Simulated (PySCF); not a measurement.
C6H13NSSi (SMILES C=N[SiH2][C@H](C)CC(C)=S)

```yaml
atoms:
  - { symbol: C, position_ang: [-2.1389, 2.0292, 0.3391] }
  - { symbol: N, position_ang: [-1.7420, 1.0770, -0.3643] }
  - { symbol: Si, position_ang: [-1.6096, -0.6203, -0.0973] }
  - { symbol: C, position_ang: [0.2274, -1.0380, -0.4297] }
  - { symbol: C, position_ang: [0.3999, -2.5411, -0.6143] }
  - { symbol: C, position_ang: [1.1528, -0.5597, 0.7017] }
  - { symbol: C, position_ang: [1.1046, 0.9150, 0.9060] }
  - { symbol: C, position_ang: [1.4664, 1.7821, -0.2464] }
  - { symbol: S, position_ang: [0.6392, 1.5544, 2.3277] }
  - { symbol: H, position_ang: [-2.5019, 1.9377, 1.3645] }
  - { symbol: H, position_ang: [-2.1233, 3.0364, -0.0705] }
  - { symbol: H, position_ang: [-2.4433, -1.1625, -1.1687] }
  - { symbol: H, position_ang: [-1.9892, -1.1681, 1.2097] }
  - { symbol: H, position_ang: [0.5411, -0.5505, -1.3566] }
  - { symbol: H, position_ang: [1.4380, -2.7918, -0.8324] }
  - { symbol: H, position_ang: [0.1045, -3.0783, 0.2842] }
  - { symbol: H, position_ang: [-0.2165, -2.8940, -1.4373] }
  - { symbol: H, position_ang: [0.8822, -1.0646, 1.6317] }
  - { symbol: H, position_ang: [2.1840, -0.8409, 0.4538] }
  - { symbol: H, position_ang: [0.6074, 1.8378, -0.9191] }
  - { symbol: H, position_ang: [2.3055, 1.3699, -0.8050] }
  - { symbol: H, position_ang: [1.7013, 2.7898, 0.0876] }
```

Geometry: GFN2-xTB.

These are results of PBE0/pcSseg-1, SCF density, gas phase, non-relativistic (PySCF), not measurements.

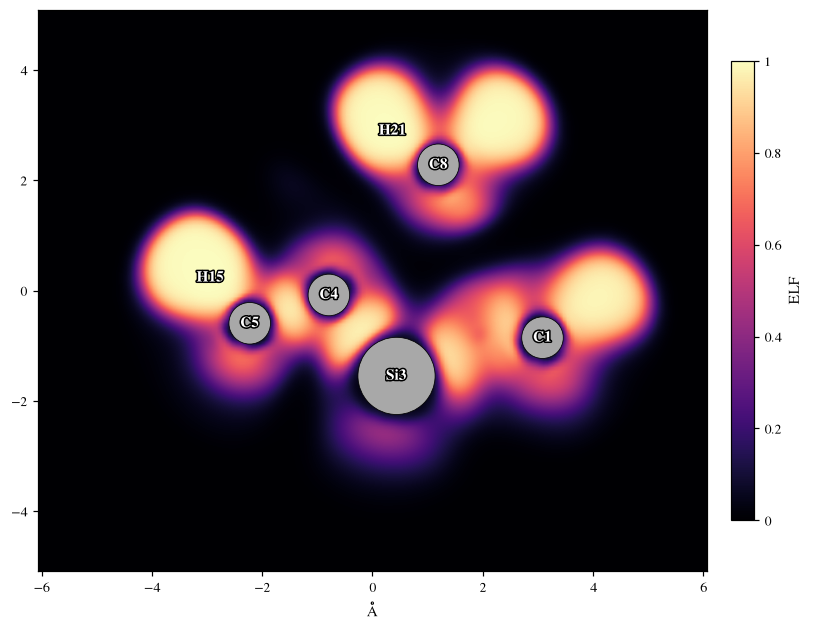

Figure 1. ELF on the plane of atoms C4, C5 and H15. Grey discs cover the atomic cores.

Read the bonding off the picture.

Answer. The plane passes through C, Si and H nuclei.
C–Si (1.91 Å): the ELF peaks at about 0.95 between the atoms (localised, covalent bonding).
C–H (1.09 Å): the ELF climbs to about 1 towards the hydrogen, as it does in any bond to H; a covalent bond by its length.
C–C (1.52 Å): the ELF peaks at about 0.95 between the atoms: a shared electron pair.

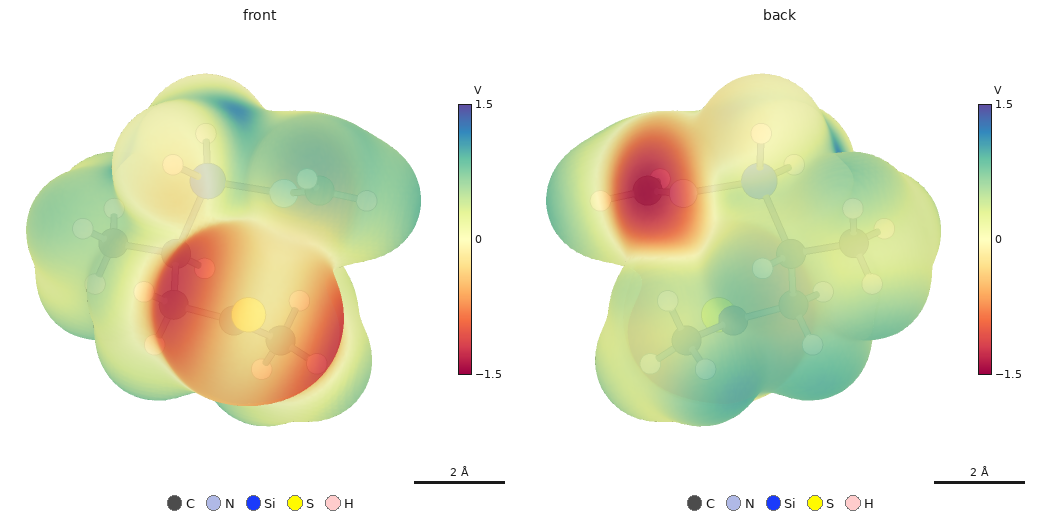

Figure 2. The electrostatic potential painted on the density surface at 0.002 e/bohr³, seen from the front and from behind; the colour scale runs from red (negative) to blue (positive).

Describe the electrostatic potential map.

Answer. The most negative region (about −1.3 V, or −30 kcal/mol for a unit charge) lies over N2, the most positive (about +1.1 V, or +25 kcal/mol for a unit charge) over Si3. N2 is a likely acceptor of a hydrogen bond.

Run time: the PBE0/pcSseg-1 NMR shielding run behind this (22 atoms in its input) took 83 s on one thread of Arm Neoverse V1, with a peak memory of 1 GiB. The host was shared with other jobs, which can slow a run.
